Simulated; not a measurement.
System: the Np⁸⁸⁺ ion, configuration [He] 2s2 2p1 (high spin). Computed with the in-house radial solver: scalar-relativistic Kohn-Sham, exchange-only LDA, spin-polarised, spherical densities, point nucleus.

```
Z 93
configuration [He] 2s2 2p1 3s0 3p0
relativity scalar-relativistic
functional lda,
spin polarised
nucleus point
c 137.035999084
```

Wanted: the radial spin density.

The curve integrates to 1 unpaired electron, held by 2p (+1). Its largest value, 18.7 electrons/bohr, lies near r = 0.039 bohr. Regions of the opposite sign are negligible.

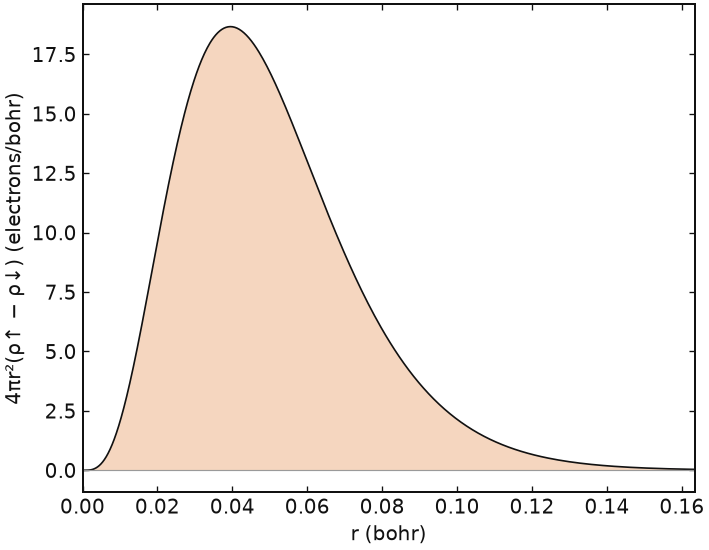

Time and hardware: the run behind this took 0.08 s of wall time on one thread (processor not recorded).
